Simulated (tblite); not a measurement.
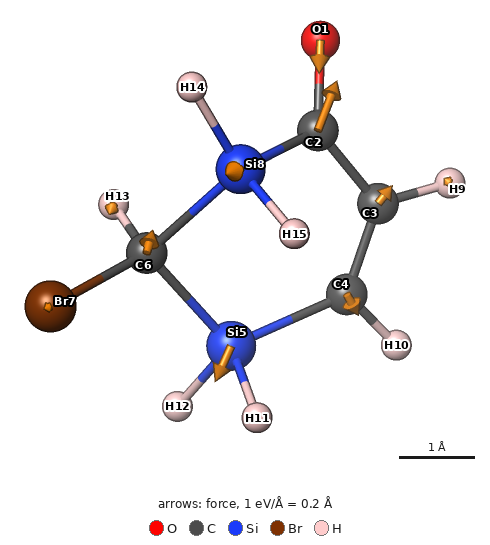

Starting geometry of C₄H₇BrOSi₂ with the computed forces as orange arrows. Style: ball-and-stick. Shown at a tilt.

All numbers below come from GFN2-xTB geometry optimisation, gas phase in tblite 0.8.0. 

Question: What follows when this structure is relaxed?

Answer: It isn't relaxed: the largest force vector, on C2, is 4.03 eV/Å. The final displacements have little in common with the starting forces (cosine between the two patterns 0.15). After 95 geometry steps the energy has fallen by 12.8 kcal/mol. The atom that moves furthest after the best rigid fit is O1 (0.88 Å). By element the largest moves are O 0.88 Å, H 0.54 Å, C 0.30 Å, Si 0.20 Å, Br 0.11 Å. Near-neighbour distances that change, for instance: C2–Si8 1.831 → 1.921 Å, C6–Br7 1.897 → 1.974 Å, C4–Si5 1.821 → 1.886 Å, Si5–C6 1.863 → 1.906 Å. Bond angles that change, for instance: Si5–C6–Si8 100.2° → 110.9°, C4–Si5–C6 114.4° → 105.0°, Br7–C6–H13 112.9° → 104.0°. Among other motions, torsion angles change about C2–Si8 by about 35°, C2–C3 by about 30°. Cost: 1.4 s on 1 thread of Arm Neoverse N1, on a shared host.
